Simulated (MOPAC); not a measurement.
# C3H9BO2Te (SMILES CC(C)[Te]B(O)O) at PM6-DH2X

What is the vertical ionisation energy of C3H9BO2Te at PM6-DH2X? 

Program for the calculation: MOPAC 23.2.5.

5 further runs of the same task are left out: 5 set aside as unsound or not needed.

**1. The molecule**

C3H9BO2Te: 16 atoms, total charge 0, spin state singlet. As SMILES, `CC(C)[Te]B(O)O`. Geometry: optimised at PM6-DH2X. This is one conformer, not always the lowest.

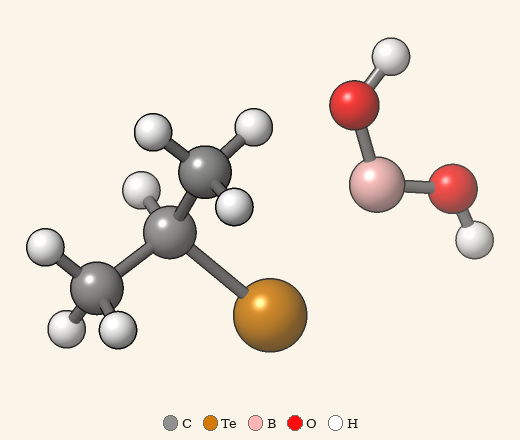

The structure, seen from a chosen angle (carbon grey, tellurium orange, boron pink, oxygen red, hydrogen white).

**2. Vibrational wavenumbers at PM6-DH2X**

c3h9bo2te.mop reads:

```
FORCE THERMO(200,600,200) PM6-DH2X THREADS=1 AUX(PRECISION=6)
C3H9BO2Te
CC(C)[Te]B(O)O
C 0.532456 1 0.361823 1 1.324899 1
C 0.786088 1 -0.709456 1 0.265610 1
C 2.226164 1 -1.222932 1 0.351003 1
Te 0.366804 1 -0.007672 1 -1.782153 1
B -2.092016 1 0.882342 1 -1.203890 1
O -3.018227 1 1.365227 1 -2.082261 1
O -2.465035 1 0.856752 1 0.102193 1
H -0.519315 1 0.687282 1 1.342750 1
H 0.757641 1 -0.024057 1 2.328307 1
H 1.152328 1 1.256058 1 1.183438 1
H 0.107655 1 -1.573308 1 0.505801 1
H 2.430594 1 -1.612240 1 1.359141 1
H 2.970333 1 -0.435104 1 0.170811 1
H 2.428693 1 -2.047056 1 -0.345354 1
H -2.873068 1 1.426745 1 -3.007355 1
H -3.340338 1 1.165307 1 0.350944 1
```

On the command line:

```bash
mopac c3h9bo2te.mop
```

c3h9bo2te.out:

```text
MOPAC v23.2.5
PM6-DH2X CALCULATION RESULTS

 *  PM6-DH2X   - CORRECT DISPERSION, HALOGEN AND HYDROGEN BOND TERMS USING PM6-DH2X
 *  FORCE      - FORCE CALCULATION SPECIFIED
 *  THREADS=1  - MULTI-THREADING NOT USED
 *  AUX        - OUTPUT AUXILIARY INFORMATION
 *  THERMO     - THERMODYNAMIC QUANTITIES TO BE CALCULATED
FORCE THERMO(200,600,200) PM6-DH2X THREADS=1 AUX(PRECISION=6)
 C3H9BO2Te
 CC(C)[Te]B(O)O
   ATOM   CHEMICAL          X               Y               Z
  NUMBER   SYMBOL      (ANGSTROMS)     (ANGSTROMS)     (ANGSTROMS)

     1       C          0.53245600  *   0.36182300  *   1.32489900  *
     2       C          0.78608800  *  -0.70945600  *   0.26561000  *
     3       C          2.22616400  *  -1.22293200  *   0.35100300  *
[... 12 lines of this table left out ...]
    16       H         -3.34033800  *   1.16530700  *   0.35094400  *

          CARTESIAN COORDINATES

    NO.       ATOM           X           Y           Z

     1         C          0.5325      0.3618      1.3249
     2         C          0.7861     -0.7095      0.2656
     3         C          2.2262     -1.2229      0.3510
[... 12 lines of this table left out ...]
    16         H         -3.3403      1.1653      0.3509

           Empirical Formula: C3 H9 O2 Te B  =    16 atoms

      MOLECULAR POINT GROUP   :   C1

      RHF CALCULATION, NO. OF DOUBLY OCCUPIED LEVELS = 21

          *********************************************
          *                                           *
          *                 WARNING                   *
          *                                           *
          *********************************************

          Dispersion parameters missing for Tellurium

          *********************************************
          *                                           *
          *              END OF WARNING               *
          *                                           *
          *********************************************

          HEAT OF FORMATION =    -109.803657 KCALS/MOLE

          CARTESIAN COORDINATE DERIVATIVES

   NUMBER  ATOM         X            Y            Z

     1       C      0.000298    -0.000531    -0.001097
     2       C     -0.000900    -0.000228     0.000144
     3       C     -0.000055    -0.000046    -0.001175
[... 12 lines of this table left out ...]
    16       H      0.000098    -0.000428     0.000235

 DIPOLE           X         Y         Z       TOTAL
 POINT-CHG.     0.003    -0.449    -0.055     0.452
 HYBRID        -0.615    -0.568     0.379     0.919
 SUM           -0.611    -1.017     0.324     1.230

          GRADIENT NORM =   0.00481

          MOLECULAR WEIGHT =  215.51

          ROTATIONAL CONSTANTS IN CM(-1)

          A =    0.06609702   B =    0.03231734   C =    0.02251732

           PRINCIPAL MOMENTS OF INERTIA IN UNITS OF 10**(-40)*GRAM-CM**2

          A =      423.5101   B =      866.1837   C =     1243.1655

          ORIENTATION OF MOLECULE IN FORCE CALCULATION

    NO.       ATOM         X         Y         Z

     1          C      -1.7796    1.3458    1.2326
     2          C      -0.2519    1.3458    1.2326
     3          C       0.2880    2.7788    1.2326
[... 12 lines of this table left out ...]
    16          H      -2.3107   -2.6922    1.1605

    FIRST DERIVATIVES WILL BE USED IN THE CALCULATION OF SECOND DERIVATIVES

          ESTIMATED TIME TO COMPLETE CALCULATION =        0.00 SECONDS

    FOR POINT-GROUP C1   THERE ARE   1 UNIQUE SYMMETRY FUNCTIONS.

 STEP:   1 TIME =     0.01 SECS, INTEGRAL =      0.01 TIME LEFT: 172799.99
 STEP:   2 TIME =     0.01 SECS, INTEGRAL =      0.02 TIME LEFT: 172799.98
 STEP:   3 TIME =     0.00 SECS, INTEGRAL =      0.02 TIME LEFT: 172799.98
 STEP:   4 TIME =     0.01 SECS, INTEGRAL =      0.02 TIME LEFT: 172799.98
 STEP:   5 TIME =     0.00 SECS, INTEGRAL =      0.02 TIME LEFT: 172799.98
 STEP:   6 TIME =     0.01 SECS, INTEGRAL =      0.03 TIME LEFT: 172799.97
 STEP:   7 TIME =     0.01 SECS, INTEGRAL =      0.04 TIME LEFT: 172799.96
 STEP:   8 TIME =     0.00 SECS, INTEGRAL =      0.04 TIME LEFT: 172799.96
 STEP:   9 TIME =     0.01 SECS, INTEGRAL =      0.05 TIME LEFT: 172799.95
 STEP:  10 TIME =     0.00 SECS, INTEGRAL =      0.05 TIME LEFT: 172799.95
 STEP:  11 TIME =     0.01 SECS, INTEGRAL =      0.05 TIME LEFT: 172799.95
 STEP:  12 TIME =     0.01 SECS, INTEGRAL =      0.06 TIME LEFT: 172799.94
 STEP:  13 TIME =     0.00 SECS, INTEGRAL =      0.06 TIME LEFT: 172799.94
 STEP:  14 TIME =     0.01 SECS, INTEGRAL =      0.07 TIME LEFT: 172799.93
 STEP:  15 TIME =     0.01 SECS, INTEGRAL =      0.08 TIME LEFT: 172799.92
 STEP:  16 TIME =     0.00 SECS, INTEGRAL =      0.08 TIME LEFT: 172799.92
 STEP:  17 TIME =     0.01 SECS, INTEGRAL =      0.09 TIME LEFT: 172799.91
 STEP:  18 TIME =     0.00 SECS, INTEGRAL =      0.09 TIME LEFT: 172799.91
 STEP:  19 TIME =     0.01 SECS, INTEGRAL =      0.09 TIME LEFT: 172799.91
 STEP:  20 TIME =     0.01 SECS, INTEGRAL =      0.10 TIME LEFT: 172799.90
 STEP:  21 TIME =     0.00 SECS, INTEGRAL =      0.10 TIME LEFT: 172799.90
 STEP:  22 TIME =     0.01 SECS, INTEGRAL =      0.11 TIME LEFT: 172799.89
 STEP:  23 TIME =     0.00 SECS, INTEGRAL =      0.11 TIME LEFT: 172799.89
 STEP:  24 TIME =     0.01 SECS, INTEGRAL =      0.12 TIME LEFT: 172799.88
 STEP:  25 TIME =     0.00 SECS, INTEGRAL =      0.12 TIME LEFT: 172799.88
[... 53 lines left out ...]
          HEAT OF FORMATION =    -109.803657 KCALS/MOLE
[... 65 lines left out ...]
           MASS-WEIGHTED COORDINATE ANALYSIS (NORMAL COORDINATES)
[... 65 lines left out ...]
 TRANSITION DIPOLE   0.2829         C  2 -- C  3         +18.1% (999.0%)      0.0%
[... 7 lines left out ...]
 TRANSITION DIPOLE   0.0583         C  1 -- Te 4         +11.6% (999.0%)      0.2%
[... 7 lines left out ...]
 TRANSITION DIPOLE   0.1426         C  1 -- Te 4         +10.0% (444.9%)     12.5%
[... 7 lines left out ...]
 TRANSITION DIPOLE   0.1086         Te 4 -- B  5         +17.5% (237.4%)      0.5%
[... 7 lines left out ...]
 TRANSITION DIPOLE   0.0279         C  3 -- H 13         +26.2% (274.8%)      0.0%
[... 7 lines left out ...]
 TRANSITION DIPOLE   0.0254         C  1 -- H  9         +27.7% (248.4%)      1.5%
[... 7 lines left out ...]
 TRANSITION DIPOLE   0.2903         C  2 -- C  3          +9.7% (130.7%)      0.0%
[... 7 lines left out ...]
 TRANSITION DIPOLE   0.3971         C  3 -- Te 4         +16.3% (225.2%)     99.3%
[... 7 lines left out ...]
 TRANSITION DIPOLE   0.0490         C  1 -- C  2         +17.2% (225.7%)      0.0%
[... 7 lines left out ...]
 TRANSITION DIPOLE   0.2688         B  5 -- O  7         +29.3% ( 92.4%)      0.0%
[... 7 lines left out ...]
 TRANSITION DIPOLE   0.2264         C  2 -- C  3         +15.5% (148.0%)      0.0%
[... 7 lines left out ...]
 TRANSITION DIPOLE   0.6797         Te 4 -- B  5         +25.3% (119.5%)     99.5%
[... 7 lines left out ...]
 TRANSITION DIPOLE   0.9027         B  5 -- O  7          +2.4% ( 15.7%)      0.0%
[... 7 lines left out ...]
 TRANSITION DIPOLE   0.3553         C  1 -- C  2         +21.6% (126.9%)      0.0%
[... 7 lines left out ...]
 TRANSITION DIPOLE   1.3374         B  5 -- O  7          +9.0% ( 29.7%)      0.0%
[... 7 lines left out ...]
 TRANSITION DIPOLE   1.3868         B  5 -- O  6         +18.7% ( 52.3%)     43.2%
[... 7 lines left out ...]
 TRANSITION DIPOLE   1.1236         B  5 -- O  7         +23.2% ( 55.7%)     60.6%
[... 7 lines left out ...]
 TRANSITION DIPOLE   0.3169         C  3 -- H 13         +16.7% ( 59.3%)     12.1%
[... 7 lines left out ...]
 TRANSITION DIPOLE   0.3941         C  3 -- H 14         +11.6% ( 57.9%)     51.4%
[... 7 lines left out ...]
 TRANSITION DIPOLE   0.1128         C  3 -- H 12         +15.2% ( 57.4%)     42.7%
[... 7 lines left out ...]
 TRANSITION DIPOLE   0.6089         C  1 -- H  9         +14.7% ( 46.2%)     11.1%
[... 7 lines left out ...]
 TRANSITION DIPOLE   0.8373         C  1 -- C  2         +15.5% ( 59.4%)     28.3%
[... 7 lines left out ...]
 TRANSITION DIPOLE   0.6642         C  1 -- C  2         +10.5% ( 39.6%)     27.2%
[... 7 lines left out ...]
 TRANSITION DIPOLE   0.3139         C  1 -- C  2         +17.7% ( 59.0%)     83.5%
[... 7 lines left out ...]
 TRANSITION DIPOLE   3.7733         B  5 -- O  7         +28.6% ( 68.9%)     39.6%
[... 7 lines left out ...]
 TRANSITION DIPOLE   0.3703         C  1 -- C  2         +14.7% ( 49.9%)     63.6%
[... 7 lines left out ...]
 TRANSITION DIPOLE   0.1652         C  1 -- H  8         +19.4% ( 40.5%)      0.1%
[... 7 lines left out ...]
 TRANSITION DIPOLE   0.6178         C  1 -- H  8         +19.1% ( 38.9%)      0.5%
[... 7 lines left out ...]
 TRANSITION DIPOLE   0.2408         C  3 -- H 12         +13.2% ( 38.2%)      1.3%
[... 7 lines left out ...]
 TRANSITION DIPOLE   0.5387         C  1 -- H 10         +19.5% ( 38.2%)      3.7%
[... 5 lines left out ...]
 VIBRATION         31   31A           ATOM PAIR      ENERGY CONTRIBUTION    RADIAL
 FREQUENCY          1339.94         C  3 -- H 14         +24.5% ( 49.7%)      1.0%
 TRANSITION DIPOLE   0.7643         C  3 -- H 12         +22.3% ( 47.4%)      1.3%
 TRAVEL (Ang.)       0.4435         C  3 -- H 13         +20.1% ( 45.0%)      1.5%
 REDUCED MASS        0.2558         C  1 -- H  8          +7.9% ( 28.2%)      0.2%
 EFFECTIVE MASS      1.8606
 FORCE CONSTANT      0.2706

 VIBRATION         32   32A           ATOM PAIR      ENERGY CONTRIBUTION    RADIAL
 FREQUENCY          1348.72         C  1 -- H  9         +22.6% ( 49.4%)      1.4%
 TRANSITION DIPOLE   0.6886         C  1 -- H  8         +22.6% ( 49.3%)      1.5%
 TRAVEL (Ang.)       0.4155         C  1 -- H 10         +19.5% ( 45.9%)      1.4%
 REDUCED MASS        0.2896         C  3 -- H 12          +7.7% ( 28.8%)      1.1%
 EFFECTIVE MASS      2.1759
 FORCE CONSTANT      0.3103

 VIBRATION         33   33A           ATOM PAIR      ENERGY CONTRIBUTION    RADIAL
 FREQUENCY          1385.41         B  5 -- O  7         +36.6% ( 84.9%)     94.6%
 TRANSITION DIPOLE   3.9044         B  5 -- O  6         +33.0% ( 80.6%)     70.3%
 TRAVEL (Ang.)       0.0945         Te 4 -- B  5         +23.7% ( 68.4%)      0.5%
 REDUCED MASS        5.4460         O  6 -- H 15          +3.3% ( 25.3%)     99.2%
 EFFECTIVE MASS     11.1734
 FORCE CONSTANT      6.1586

 VIBRATION         34   34A           ATOM PAIR      ENERGY CONTRIBUTION    RADIAL
 FREQUENCY          2426.34         O  6 -- H 15         +99.3% ( 99.7%)     97.0%
 TRANSITION DIPOLE   1.6987         B  5 -- O  6          +0.5% (  7.4%)     66.4%
 TRAVEL (Ang.)       0.1715
 REDUCED MASS        0.9450
 EFFECTIVE MASS      1.3506
 FORCE CONSTANT      3.2777

 VIBRATION         35   35A           ATOM PAIR      ENERGY CONTRIBUTION    RADIAL
 FREQUENCY          2448.42         O  7 -- H 16         +99.6% ( 99.7%)     97.0%
 TRANSITION DIPOLE   1.3047         B  5 -- O  7          +0.3% (  5.8%)     45.5%
 TRAVEL (Ang.)       0.1705
 REDUCED MASS        0.9475
 EFFECTIVE MASS      1.3050
 FORCE CONSTANT      3.3467

 VIBRATION         36   36A           ATOM PAIR      ENERGY CONTRIBUTION    RADIAL
 FREQUENCY          2661.67         C  2 -- H 11         +75.5% ( 88.5%)    100.0%
 TRANSITION DIPOLE   0.2076         C  3 -- H 13          +7.4% ( 27.7%)     98.6%
 TRAVEL (Ang.)       0.2085         C  1 -- H 10          +7.3% ( 27.4%)     98.0%
 REDUCED MASS        0.5828         C  1 -- H  8          +4.0% ( 20.4%)     96.5%
 EFFECTIVE MASS      1.3413
 FORCE CONSTANT      2.4328

 VIBRATION         37   37A           ATOM PAIR      ENERGY CONTRIBUTION    RADIAL
 FREQUENCY          2676.80         C  1 -- H  8         +61.9% ( 81.4%)     99.3%
 TRANSITION DIPOLE   0.4960         C  1 -- H  9         +27.9% ( 54.7%)     93.8%
 TRAVEL (Ang.)       0.2275         C  1 -- H 10          +3.2% ( 18.4%)     46.2%
 REDUCED MASS        0.4868         C  2 -- H 11          +2.1% ( 15.1%)     99.5%
 EFFECTIVE MASS      1.4542
 FORCE CONSTANT      2.0551

 VIBRATION         38   38A           ATOM PAIR      ENERGY CONTRIBUTION    RADIAL
 FREQUENCY          2682.64         C  3 -- H 12         +55.9% ( 77.4%)     99.4%
 TRANSITION DIPOLE   0.4397         C  3 -- H 14         +15.3% ( 40.5%)     86.8%
 TRAVEL (Ang.)       0.2562         C  3 -- H 13         +14.5% ( 39.3%)     85.8%
 REDUCED MASS        0.3831         C  1 -- H 10          +7.2% ( 27.8%)     99.2%
 EFFECTIVE MASS      1.4519
 FORCE CONSTANT      1.6242

 VIBRATION         39   39A           ATOM PAIR      ENERGY CONTRIBUTION    RADIAL
 FREQUENCY          2688.44         C  3 -- H 14         +37.1% ( 63.0%)     99.1%
 TRANSITION DIPOLE   0.4544         C  3 -- H 13         +19.7% ( 45.9%)     94.5%
 TRAVEL (Ang.)       0.3083         C  1 -- H 10         +19.6% ( 45.8%)     98.1%
 REDUCED MASS        0.2639         C  1 -- H  9         +18.3% ( 44.3%)     97.3%
 EFFECTIVE MASS      1.4627
 FORCE CONSTANT      1.1239

 VIBRATION         40   40A           ATOM PAIR      ENERGY CONTRIBUTION    RADIAL
 FREQUENCY          2696.03         C  1 -- H 10         +24.1% ( 50.4%)     99.2%
 TRANSITION DIPOLE   0.9934         C  3 -- H 13         +23.2% ( 49.5%)     99.4%
 TRAVEL (Ang.)       0.3636         C  2 -- H 11         +17.3% ( 42.7%)    100.0%
 REDUCED MASS        0.1892         C  1 -- H  9         +14.9% ( 39.6%)     93.8%
 EFFECTIVE MASS      1.4598         C  3 -- H 14         +11.6% ( 34.9%)     92.8%
 FORCE CONSTANT      0.8102

 VIBRATION         41   41A           ATOM PAIR      ENERGY CONTRIBUTION    RADIAL
 FREQUENCY          2780.06         C  1 -- H 10         +31.2% ( 53.9%)     96.5%
 TRANSITION DIPOLE   0.4017         C  1 -- H  9         +28.2% ( 51.2%)     95.8%
 TRAVEL (Ang.)       0.3240         C  1 -- H  8         +21.3% ( 44.5%)     93.9%
 REDUCED MASS        0.2311         C  3 -- H 14          +6.4% ( 24.4%)     95.8%
 EFFECTIVE MASS      1.1400
 FORCE CONSTANT      1.0522

 VIBRATION         42   42A           ATOM PAIR      ENERGY CONTRIBUTION    RADIAL
 FREQUENCY          2782.47         C  3 -- H 13         +27.6% ( 50.6%)     95.7%
 TRANSITION DIPOLE   0.4821         C  3 -- H 12         +27.4% ( 50.5%)     95.6%
 TRAVEL (Ang.)       0.3266         C  3 -- H 14         +25.7% ( 48.9%)     95.3%
 REDUCED MASS        0.2272         C  1 -- H 10          +7.5% ( 26.4%)     96.4%
 EFFECTIVE MASS      1.1451
 FORCE CONSTANT      1.0366

      SYMMETRY NUMBER FOR POINT-GROUP C1  =  1

          SYSTEM IS A GROUND STATE

 CC(C)[Te]B(O)O
 C3H9BO2Te

          MOLECULE IS NOT LINEAR

          THERE ARE 42 GENUINE VIBRATIONS IN THIS SYSTEM
          THIS THERMODYNAMICS CALCULATION IS LIMITED TO
          MOLECULES WHICH HAVE NO INTERNAL ROTATIONS

                    CALCULATED THERMODYNAMIC PROPERTIES
                                          *
   TEMP. (K)   PARTITION FUNCTION   H.O.F.    ENTHALPY  HEAT CAPACITY ENTROPY
                                   KCAL/MOL   CAL/MOLE    CAL/K/MOL  CAL/K/MOL

 298.00  VIB.     0.4472D+04                  4859.1397    29.8339    33.0093
         ROT.     0.7618D+06                   888.2803     2.9808    29.8944
         INT.     0.3406D+10                  5747.4200    32.8147    62.9037
[... 19 lines of this table left out ...]
         TOT.                      -95.182   21849.5590    57.4524   137.9854

   *: NOTE: HEATS OF FORMATION ARE RELATIVE TO THE
            ELEMENTS IN THEIR STANDARD STATE AT 298K
              (=  Standard Enthalpy of Formation).

            Hvib:  Zero-point energy is not included.
                   frequencies of less than zero cm-1 are not included.
            Hrot = (3/2)RT
            Htra = (3/2)RT + pV = (5/2)RT

            Heat capacity is Cp, not Cv

           FORCE CONSTANT IN CARTESIAN COORDINATES (Millidynes/A)

    ATOM   CHEMICAL       X               Y               Z
   NUMBER   SYMBOL  FORCE CONSTANT  FORCE CONSTANT  FORCE CONSTANT

      1       C        6.955597        6.367151        6.234255
      2       C        6.681186        6.209846        4.992985
      3       C        6.542904        6.751720        6.164354
[... 12 lines of this table left out ...]
     16       H        1.490660        1.857253        0.594362

 *                    *
 * JOB ENDED NORMALLY *
 *                    *

 TOTAL JOB TIME:             0.23 SECONDS

 == MOPAC DONE ==
```

Wall time 0.26 s (1 thread of Intel Xeon 6975P-C (Granite Rapids), shared host).

(Part 1 of 2 ends here.)
